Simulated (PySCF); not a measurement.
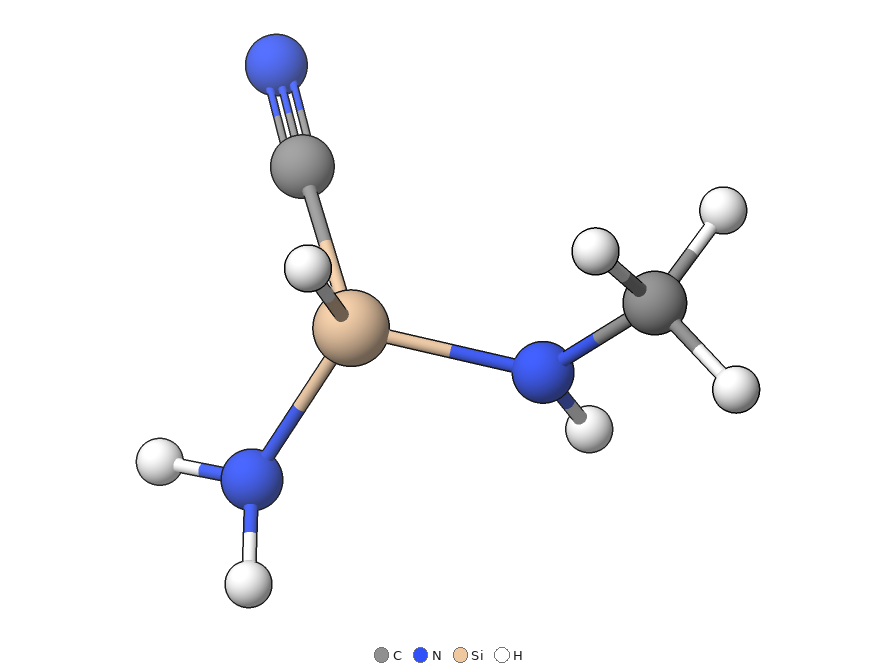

Source: calculation with PySCF.

The picture shows a molecular structure as a ball-and-stick model.

> Give the formula.

C2H7N3Si, 13 atoms: 2 carbon, 7 hydrogen, 3 nitrogen and 1 silicon.

> Describe its rings.

It has no ring.

Cost: the PBE0-D3(BJ)/def2-SVP geometry optimisation behind this (13 atoms in its input) needed 90 s of wall time on one thread of Arm Neoverse V1, with a peak memory of 0.5 GiB. The host was shared, so the time is rough.
